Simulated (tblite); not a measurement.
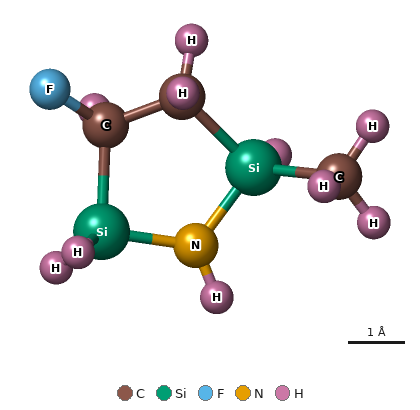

Fig. 1: The structure (ball-and-stick view, seen on its broad side).

**Run report: C₃H₁₀FNSi₂, relaxed scan**

System: C₃H₁₀FNSi₂.
Method: GFN2-xTB relaxed scan under a harmonic restraint, gas phase (tblite 0.8.0).

### Input
```
{"job": {"xc": "GFN2-xTB", "basis": "xTB", "coordinate": [["t", [16, 5, 1, 6], 0.3333333333333333], ["t", [5, 1, 16, 6], 0.3333333333333333], ["t", [1, 16, 5, 6], 0.3333333333333333]], "kind": "drive"}, "charge": 0, "multiplicity": 1}
C      2.325286    -0.520710    -0.980746
Si     0.864323     0.523361    -0.377260
C      0.196932     0.038453     1.333343
C     -1.298284     0.320320     1.327640
F     -1.919071    -0.364761     2.373578
Si    -2.041006    -0.150742    -0.376477
N     -0.592310     0.169686    -1.265341
H      3.208304    -0.332730    -0.379728
H      2.111284    -1.584107    -0.935394
H      2.572310    -0.275898    -2.008363
H      1.175031     1.961426    -0.462194
H      0.336093    -1.031017     1.500228
H      0.685860     0.553283     2.160241
H     -1.477451     1.379112     1.547867
H     -2.440650    -1.557960    -0.420227
H     -3.123243     0.748774    -0.777429
H     -0.590405     0.135541    -2.269647
```

The first line tells a small driver script what to run in tblite; the rest is the geometry in Å.

Machine: 1 CPU thread, shared host.

Launch command:
```bash
OMP_NUM_THREADS=1 python <driver script> task.json out
```

### Output
```
point  coordinate     E/eV
  0      0.600     -616.87694
  1      0.800     -616.87693
```

### Results in brief

| quantity | value |
| --- | --- |
| outcome | converged |
| peak memory | 0.18 GiB |

Run time: the tblite run behind this (17 atoms in its input) took 0.19 s of wall time on one thread of AMD EPYC 7R43. The machine was shared, so the time is rough.
